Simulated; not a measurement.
Run report: SiH₄S₂O, geometry relaxation

- system: SiH₄S₂O
- method: RKS BHLYP-D4/6-31G*

It belongs to a series of runs on one base structure; here: end point A relaxed.

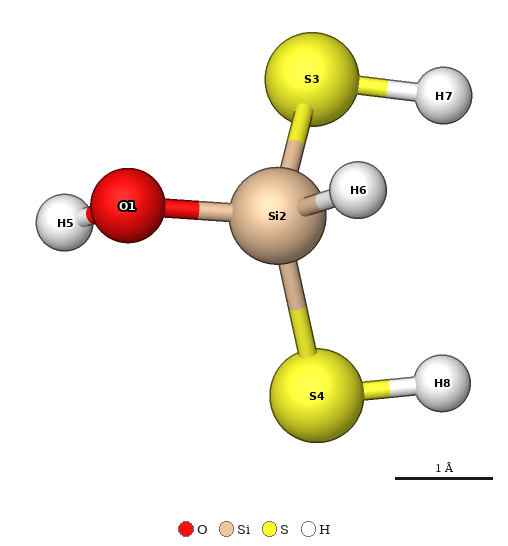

Fig. 1: The input geometry (ball-and-stick view, seen at a tilt; atoms are numbered from 1 in the order of the input). Bond lengths as drawn: H–O 1.00 Å, H–S 1.31 to 1.37 Å, H–Si 1.49 Å, O–Si 1.59 Å and S–Si 2.06 to 2.11 Å.

## Input file
```yaml
crystal:
  periodic: [false, false, false]
  atoms:
    - { symbol: O, position_ang: [-0.7526, 1.5921, -0.6819] }
    - { symbol: Si, position_ang: [-0.0301, 0.4581, 0.1663] }
    - { symbol: S, position_ang: [1.4592, -0.3474, -1.0959] }
    - { symbol: S, position_ang: [-1.3698, -1.0606, 0.5694] }
    - { symbol: H, position_ang: [-1.1942, 1.3286, -1.5437] }
    - { symbol: H, position_ang: [0.55, 1.0055, 1.4194] }
    - { symbol: H, position_ang: [2.0174, -1.2022, -0.177] }
    - { symbol: H, position_ang: [-0.5876, -1.8312, 1.2876] }
basis:
  gaussian: { orbitals: "6-31G*" }
hamiltonian:
  xc: bhlyp
  dispersion: d4
relax:
  f_tol: 0.015
  max_steps: 40
```

Run as:
```bash
dft run input.yaml --threads 1 --pin off --max-ram 2048MiB --backend cpu --events-out ev --progress --plain --runs-dir out
```

## What the program printed
```
Error: YAML parse error: error: line 15 column 7: hamiltonian.xc: unknown variant `bhlyp`, expected one of `lda`, `lda-pw`, `pw92`, `pbe`, `pbesol`, `rpbe`, `revpbe`, `blyp`, `pbe0`, `revpbe0`, `b3lyp`, `b3lyp5`, `hse06`, `wpbeh`, `hiss`, `lc_wpbe`, `cam_b3lyp`, `hf`, `r2scan`, `r2scanh`, `r2scan0`, `r2scan50`
  --> <input>:15:7
   |
13 |   gaussian: { orbitals: "6-31G*" }
14 | hamiltonian:
15 |   xc: bhlyp
   |       ^ hamiltonian.xc: unknown variant `bhlyp`, expected one of `lda`, `lda-pw`, `pw92`, `pbe`, `pbesol`, `rpbe`, `revpbe`, `blyp`, `pbe0`, `revpbe0`, `b3lyp`, `b3lyp5`, `hse06`, `wpbeh`, `hiss`, `lc_wpbe`, `cam_b3lyp`, `hf`, `r2scan`, `r2scanh`, `r2scan0`, `r2scan50`
16 |   dispersion: d4
17 | relax:
   |
```

## Outcome

- outcome: refused by the program
- hardware: 1 CPU thread, shared host

## What went wrong

The program refused the input: “YAML parse error: error: line 15 column 7: hamiltonian.xc: unknown variant `bhlyp`, expected one of `lda`, `lda-pw`, `pw92`, `pbe`, `pbesol`, `rpbe`, `revpbe`, `blyp`, `pbe0`, `revpbe0`, `b3lyp`, `b3lyp5`, `hse06`, `wpbeh`, `hiss`, `lc_wpbe`, `cam_b3lyp`, `hf`, `r2scan`, `r2scanh`, `r2scan0`, `r2scan50` --> …”

Timing: the BHLYP-D4/6-31G* relaxation behind this (8 atoms in its input) lasted 0.01 s of wall time on one thread (processor not recorded). The program was a development build.
